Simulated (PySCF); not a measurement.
# Run report: C₃H₉NSi, NMR shielding calculation

System: C₃H₉NSi.
Method: GIAO PBE/cc-pVDZ NMR shielding, non-relativistic, gas phase (PySCF 2.14.0).

The geometry comes from this level: GFN2-xTB. It belongs to a series of runs on one base structure; here: PBE/cc-pVDZ; aux def2-qzvpp-jkfit. Figures and captions count atoms from 1; the log counts them from 0 in places.

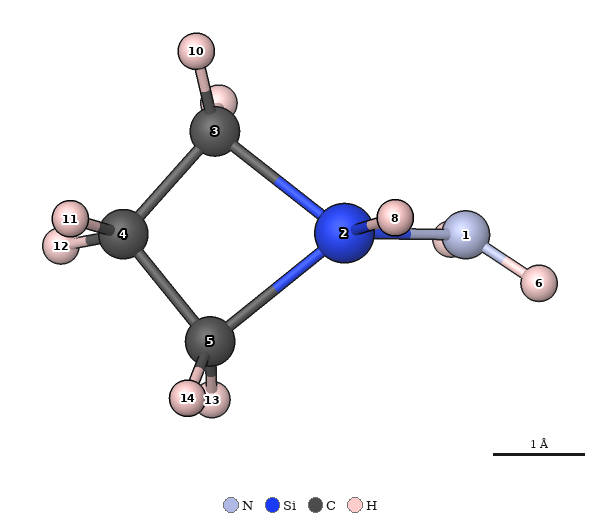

**Figure 1.** The input geometry (ball-and-stick view, seen at a tilt; atoms are numbered from 1 in the order of the input). Bond lengths as drawn: C–C 1.54 Å, C–H 1.09 Å, C–Si 1.91 to 1.92 Å, H–N 1.01 Å, H–Si 1.46 Å and N–Si 1.72 Å.

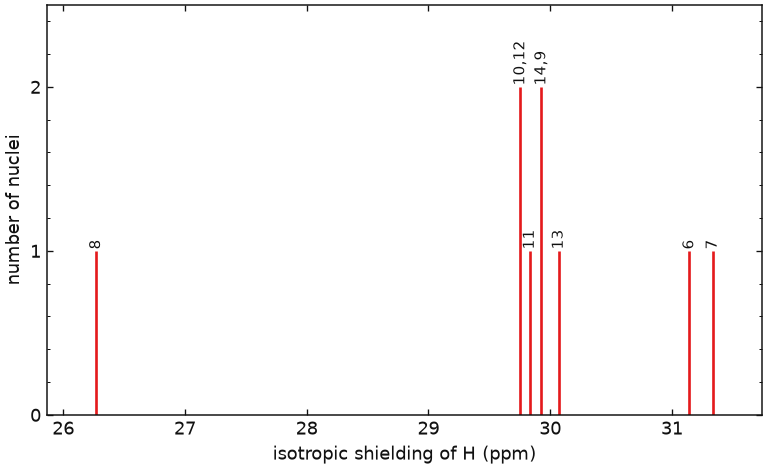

**Figure 2.** Isotropic shieldings of the hydrogen nuclei in this fixed geometry, labelled by atom number; shielding grows to the right, so chemical shift grows to the left. The least shielded is H8 (26.3 ppm), the most shielded H7 (31.3 ppm).

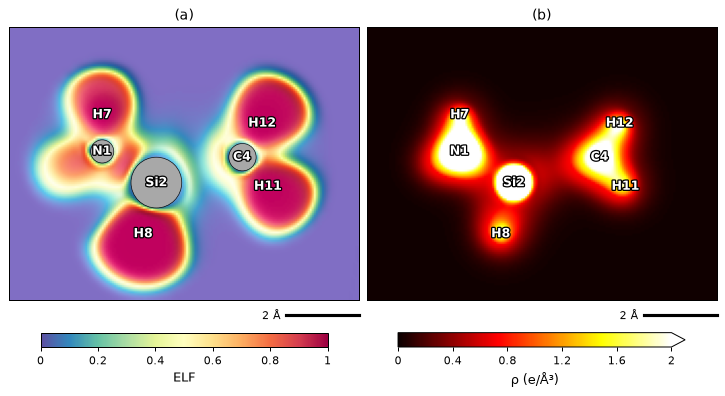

**Figure 3.** (a) electron localisation function; (b) total electron density on the plane of atoms Si2, N1 and H7. Grey discs, where drawn, cover atomic cores. Atoms in the plane: N, Si, C and H. Si–N (1.72 Å): ρ at the midpoint is about 1 e/Å³; the ELF peaks at about 0.90 between the atoms (a shared but strongly polarised pair). Si–H (1.46 Å): ρ is about 0.76 e/Å³ halfway; the ELF climbs to about 1 towards the hydrogen.

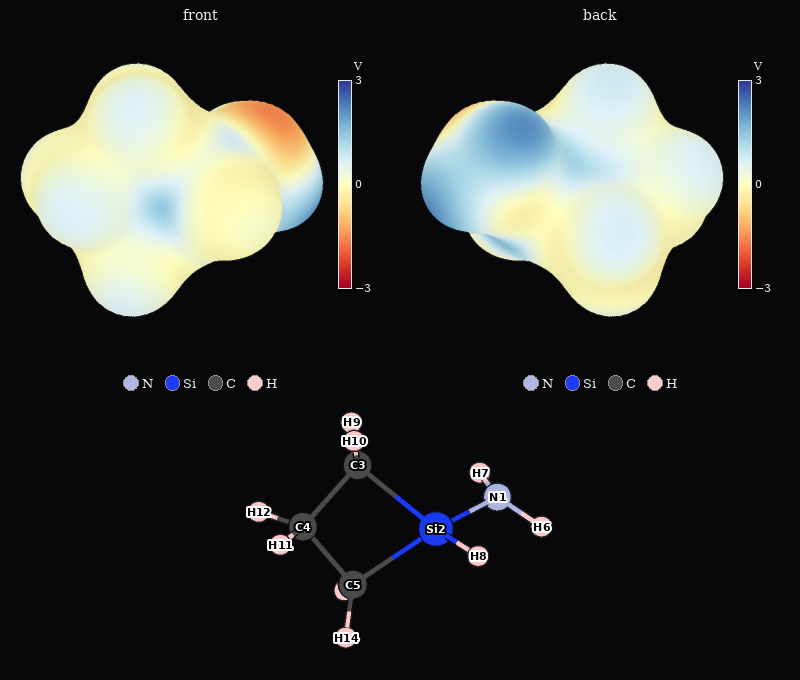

**Figure 4.** The electrostatic potential painted on the density surface at 0.004 e/bohr³, seen at a tilt and from behind; the colour scale runs from red (negative) to blue (positive). The bare structure is drawn below in the same view. Its dipole moment is 1.34 D.

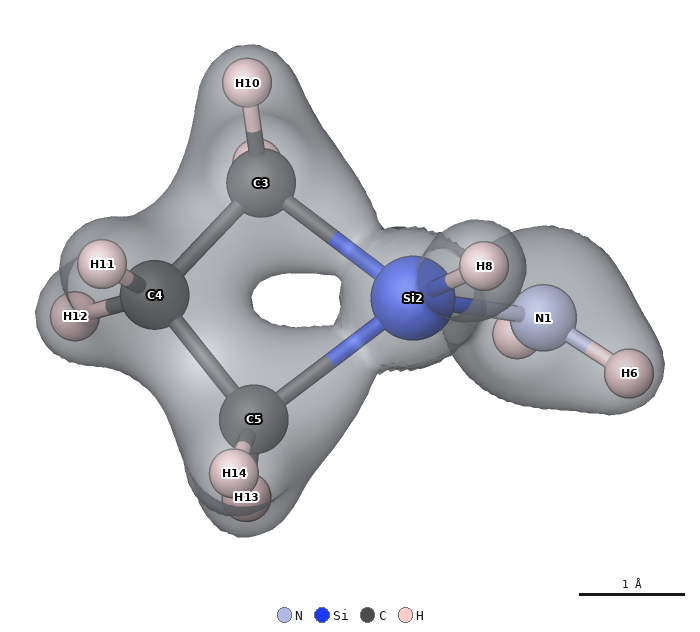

**Figure 5.** Isosurface of the total electron density at 0.6 e/Å³ (grey), seen at a tilt. At this value the surface is in one piece. On the grid the lowest density along these lines, outside the cores, is 1.6 e/Å³ (C–C, 1.54 Å), 0.86 e/Å³ (Si–N, 1.72 Å), 0.72 e/Å³ (C–Si, 1.91 Å) and 2.2 e/Å³ (N–H, 1.01 Å).

These pictures come from the run below.

## Input file
```
{"job": {"kind": "nmr", "xc": "PBE", "basis": "cc-pVDZ", "pop": false, "scf": {"aux": "def2-qzvpp-jkfit"}}, "charge": 0, "multiplicity": 1}
N      2.198023    -0.744535    -0.225293
Si     0.696599    -0.440988     0.562186
C     -0.040811     1.284360     0.221028
C     -1.405567     0.662184    -0.135718
C     -1.011809    -0.826757    -0.221381
H      2.670057    -1.617190    -0.059251
H      2.318491    -0.462275    -1.184697
H      0.878397    -0.871275     1.946725
H      0.404112     1.804640    -0.624889
H     -0.085749     1.992825     1.043812
H     -2.127362     0.826706     0.663121
H     -1.832117     1.051833    -1.059659
H     -0.967614    -1.171446    -1.254106
H     -1.695326    -1.488554     0.305954
```

The first line tells a small driver script what to run in PySCF; the rest is the geometry in Å.

Launch command:
```bash
OMP_NUM_THREADS=1 python <driver script> task.json out
```

## What the program printed
```
final grid: 104896 points
cycle   1  E = -463.4543882266  dE =  4.018e-01  |g| = 7.261e-01  |ddm| = 6.996e+00
cycle   2  E = -463.1956794894  dE =  2.587e-01  |g| = 1.224e+00  |ddm| = 3.340e+00
cycle   3  E = -463.5904139024  dE = -3.947e-01  |g| = 6.917e-02  |ddm| = 2.047e+00
cycle   4  E = -463.5918316716  dE = -1.418e-03  |g| = 2.372e-02  |ddm| = 1.715e-01
cycle   5  E = -463.5919543960  dE = -1.227e-04  |g| = 1.210e-02  |ddm| = 5.543e-02
cycle   6  E = -463.5919903000  dE = -3.590e-05  |g| = 3.216e-03  |ddm| = 2.211e-02
cycle   7  E = -463.5919927969  dE = -2.497e-06  |g| = 8.408e-04  |ddm| = 6.013e-03
cycle   8  E = -463.5919929559  dE = -1.590e-07  |g| = 3.092e-04  |ddm| = 1.664e-03
cycle   9  E = -463.5919929801  dE = -2.418e-08  |g| = 5.505e-05  |ddm| = 5.592e-04
cycle  10  E = -463.5919929809  dE = -7.715e-10  |g| = 1.904e-05  |ddm| = 1.235e-04
converged SCF energy = -463.5919929809

GIAO shielding tensors (ppm)
atom      isotropic    diamagn.    paramagn.     s11        s22        s33       span
  0 N      245.784     306.486     -60.702    230.038    244.399    262.914     32.876
  1 Si     411.871     885.542    -473.672    365.871    412.534    457.207     91.335
  2 C      172.564     245.439     -72.875    136.312    179.284    202.095     65.783
  3 C      176.813     245.338     -68.525    166.468    176.440    187.529     21.061
  4 C      168.786     247.009     -78.224    135.696    177.945    192.715     57.019
  5 H       31.144      29.274       1.870     24.134     27.103     42.193     18.059
  6 H       31.335      31.064       0.271     24.629     28.988     40.387     15.759
  7 H       26.271      31.009      -4.738     22.510     25.249     31.052      8.542
  8 H       29.949      31.161      -1.213     26.697     28.639     34.510      7.812
  9 H       29.743      30.097      -0.354     25.754     27.737     35.739      9.985
 10 H       29.833      30.169      -0.336     26.066     28.571     34.862      8.796
 11 H       29.766      30.037      -0.271     25.767     27.814     35.717      9.950
 12 H       30.071      31.415      -1.344     26.832     28.676     34.705      7.873
 13 H       29.907      30.582      -0.675     25.961     28.082     35.678      9.717
```

## Results in brief

```tsv
quantity	value
outcome	converged
total energy	−463.591993 hartree
HOMO	−5.34 eV
LUMO	0.51 eV
dipole moment	1.34 D
isotropic shielding, N	245.8 ppm
isotropic shielding, Si	411.9 ppm
isotropic shielding, C	168.8 to 176.8 ppm
isotropic shielding, H	26.3 to 31.3 ppm
hardware	1 CPU thread, shared host
wall time	15 s
peak memory	0.49 GiB
```

## Notes

Settings chosen away from the usual ones: PBE/cc-pVDZ; aux def2-qzvpp-jkfit.

Hardware used: one thread of Arm Neoverse V2. The machine was shared with other jobs.
